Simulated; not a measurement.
**HF/STO-3G run of CH3BF2S (SMILES CSB(F)F)**

Aim: the vertical singlet–triplet gap of CH3BF2S at HF/STO-3G, from 2 runs. 

The results are computed with an electronic-structure code.

112 further runs of the same task are left out: 112 set aside as unsound or not needed. Runs told in other sessions of the task aren't counted.

## (1) The molecule

CH3BF2S has 8 atoms, charge 0, and is taken as a singlet. As SMILES, `CSB(F)F`. The shape is that of a PBE0-D4/def2-TZVP optimisation.

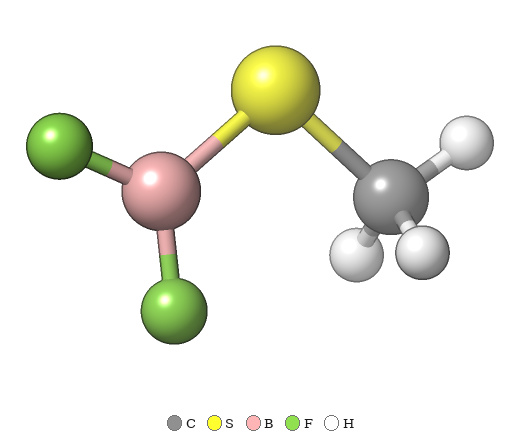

The structure, seen from a chosen angle (carbon grey, sulfur yellow, boron pink, fluorine green, hydrogen white).

## (2) A single-point energy at HF/STO-3G

The input, job.yaml:

```yaml
crystal:
  periodic: [false, false, false]
  atoms:
    - {symbol: C, position_ang: [-0.803300, 0.136900, 0.921900]}
    - {symbol: S, position_ang: [0.719300, -0.779600, 0.569900]}
    - {symbol: B, position_ang: [1.068100, -0.245300, -1.103500]}
    - {symbol: F, position_ang: [2.133800, -0.711800, -1.727700]}
    - {symbol: F, position_ang: [0.295400, 0.609600, -1.753200]}
    - {symbol: H, position_ang: [-0.637500, 1.209000, 0.840300]}
    - {symbol: H, position_ang: [-1.080700, -0.107300, 1.946100]}
    - {symbol: H, position_ang: [-1.603000, -0.168600, 0.250500]}
basis:
  gaussian:
    orbitals: STO-3G
hamiltonian:
  xc: hf
accuracy: high
output: {orbitals: {seedname: orbitals}}
```

The run is started by

```bash
$ dft run job.yaml --threads 1 --pin off --max-ram 2610MiB --events-out events.jsonl --progress --plain --runs-dir runs
```

Standard output:

```text
Warning: RAYON_NUM_THREADS=1 ignored (pool sized by the plan → 1); use --threads N
Functional definition: HF
  name "HF"
  exchange = exact_x
  correlation = 0
646 factors; integrals over basis functions are off by at most 3.7e-8 eV
mean field evaluation 1: about -17763.9980 eV, gradient 2.9e1 eV
mean field evaluation 2: about -17764.1411 eV, gradient 2.9e1 eV
mean field evaluation 4: about -17767.2070 eV, gradient 1.4e0 eV
mean field evaluation 8: about -17767.2136 eV, gradient 1.6e-5 eV
mean field -17767.21363532 eV, -652.9330580481 hartree, gradient 1.7e-8 eV, S^2 0.000000; 0 other end points of the search recorded, 0 dependent functions left out
reference -17767.21363532 eV, -652.9330580481 hartree; 24, 24 occupied and 8, 8 virtual orbitals, 646 factors
Total energy: -17767.21363532 eV, -652.9330580481 hartree
```

Run time: 0.3 s. Hardware: 1 thread of Arm Neoverse V1, shared host.

## (3) The triplet at the same level

The input, molecule.yaml:

```yaml
crystal:
  periodic: [false, false, false]
  atoms:
    - {symbol: C, position_ang: [-0.803300, 0.136900, 0.921900]}
    - {symbol: S, position_ang: [0.719300, -0.779600, 0.569900]}
    - {symbol: B, position_ang: [1.068100, -0.245300, -1.103500]}
    - {symbol: F, position_ang: [2.133800, -0.711800, -1.727700]}
    - {symbol: F, position_ang: [0.295400, 0.609600, -1.753200]}
    - {symbol: H, position_ang: [-0.637500, 1.209000, 0.840300]}
    - {symbol: H, position_ang: [-1.080700, -0.107300, 1.946100]}
    - {symbol: H, position_ang: [-1.603000, -0.168600, 0.250500]}
basis:
  gaussian:
    orbitals: STO-3G
magnetization:
  spin_polarized: true
  initial_magnetization: 2
hamiltonian:
  xc: hf
accuracy: high
output: {orbitals: {seedname: orbitals}}
```

The run is started by

```bash
$ dft run molecule.yaml --threads 1 --pin off --max-ram 2610MiB --events-out events.jsonl --progress --plain --runs-dir runs
```

Standard output:

```text
Warning: RAYON_NUM_THREADS=1 ignored (pool sized by the plan → 1); use --threads N
[... 4 set-up lines as earlier in the session ...]
646 factors; integrals over basis functions are off by at most 3.7e-8 eV
mean field evaluation 1: about -17757.3025 eV, gradient 1.8e1 eV
mean field evaluation 2: about -17757.4962 eV, gradient 1.8e1 eV
mean field evaluation 4: about -17760.3784 eV, gradient 1.4e0 eV
mean field evaluation 8: about -17760.4105 eV, gradient 1.4e-4 eV
mean field evaluation 16: about -17759.5688 eV, gradient 2.7e0 eV
mean field evaluation 32: about -17759.7381 eV, gradient 1.7e0 eV
mean field evaluation 64: about -17758.9213 eV, gradient 2.1e-1 eV
mean field -17760.40699389 eV, -652.6829185892 hartree, gradient 3.0e-8 eV, S^2 2.011290; 0 other end points of the search recorded, 0 dependent functions left out
reference -17760.40699389 eV, -652.6829185892 hartree; 25, 23 occupied and 7, 9 virtual orbitals, 646 factors
Total energy: -17760.40699389 eV, -652.6829185892 hartree
```

It took 0.62 s on 1 thread of Arm Neoverse V1, shared host.

## (4) What came out

At HF/STO-3G:

| quantity | value |
| --- | --- |
| singlet: total energy | -652.93306 Eh |
| singlet: HOMO energy | -7.50 eV |
| singlet: LUMO energy | 8.79 eV |
| singlet: HOMO–LUMO gap | 16.29 eV |
| triplet: total energy | -652.68292 Eh |
| triplet: HOMO energy (highest over α and β) | -0.35 eV |
| triplet: LUMO energy (lowest over α and β) | 2.12 eV |
| triplet: ⟨S²⟩ | 2.011 |
| vertical energy of the triplet above the singlet | 6.807 eV |

In words: At this shape the triplet lies 6.81 eV (657 kJ/mol) above the singlet. In a minimal basis such a difference can be off by several eV, whatever the method.
